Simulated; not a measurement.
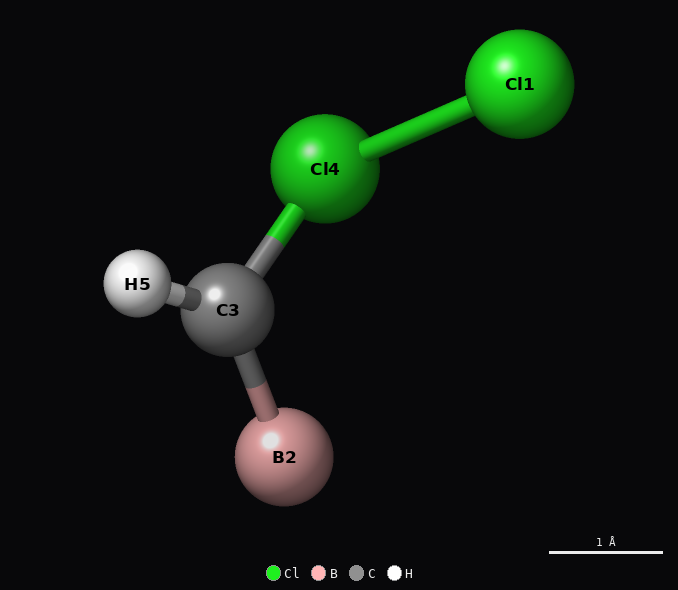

Atoms carry their numbers in the input. The computed structure is the end point of a PBE0-D4/def2-TZVP optimisation. No frequency run is at hand to confirm it as a minimum.

How are the neighbours of atom 4 arranged?

Answer. Cl4 has 2 neighbours (Cl1 at 2.26, C3 at 1.62 Å); the arrangement is bent.

What is the geometry at C3?

Answer. C3 has 3 neighbours (B2 at 1.54, Cl4 at 1.62, H5 at 1.09 Å); the arrangement is trigonal planar.

What is the dihedral angle B2–C3–Cl4–Cl1?

Answer. 97° in size, that is about perpendicular.

Timing: the PBE0-D4/def2-TZVP run behind this (5 atoms in its input) took 18 s of wall time on 2 threads of Intel Xeon Platinum 8581C. The host was shared, and the program was a development build.
